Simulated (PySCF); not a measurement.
```xyz
23
charge 0, multiplicity 1
C    -2.0811   -1.1708   -0.4922
C    -0.9098   -0.3362    0.0094
C    -1.2196    1.1571   -0.1007
C    -0.1322    2.0610    0.4644
P     1.5558    1.8478   -0.2874
C     1.6513   -0.0238   -0.2523
C     2.0950   -0.4933    1.1314
C     0.3729   -0.7105   -0.7373
H    -2.2772   -0.9690   -1.5586
H    -3.0037   -0.9440    0.0643
H    -1.8794   -2.2481   -0.3895
H    -0.7662   -0.5695    1.0813
H    -2.1744    1.3643    0.4147
H    -1.3861    1.4060   -1.1651
H    -0.4035    3.1238    0.3563
H    -0.0152    1.8937    1.5496
H     1.1352    1.9585   -1.6525
H     2.4591   -0.2694   -0.9638
H     2.2170   -1.5887    1.1492
H     3.0546   -0.0388    1.4190
H     1.3625   -0.2359    1.9127
H     0.5134   -1.8056   -0.6732
H     0.2268   -0.4857   -1.8093
```

Work out the structure from the coordinates.

The molecule is C₇H₁₅P. SMILES: `C[C@@H]1CCP[C@@H](C)C1`. Independent rings (smallest set): 1 of 6 members. The point group is C1. Coordination: 7 C tetrahedral; 1 P trigonal pyramidal.

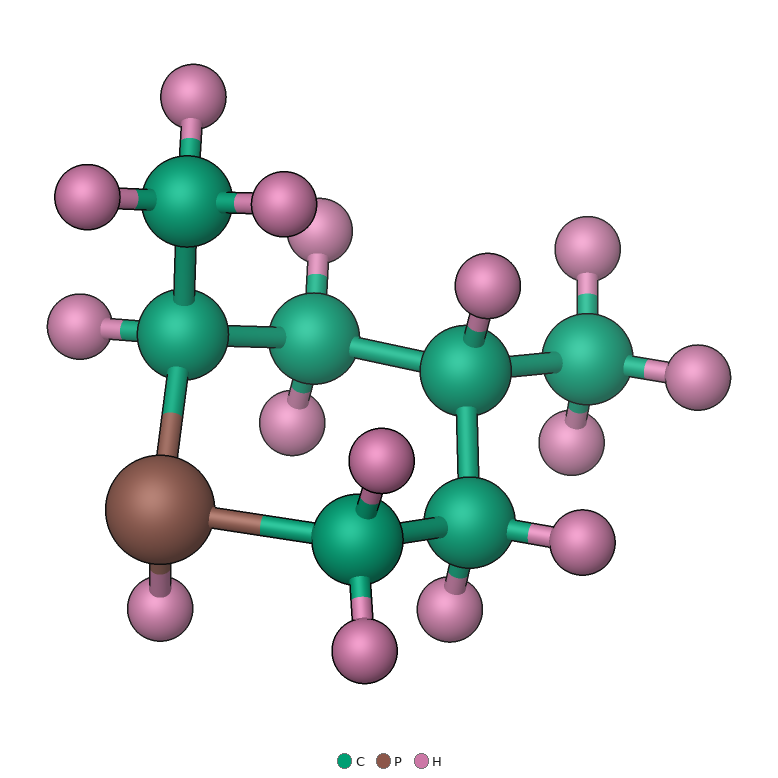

Simulated data, not a measurement (program: PySCF).

Timing: the PBE0/pcSseg-1 NMR shielding run behind this (23 atoms in its input) took 40 s of wall time on one thread of Arm Neoverse V1, with a peak memory of 1.3 GiB. The host was shared with other jobs, which can slow a run.
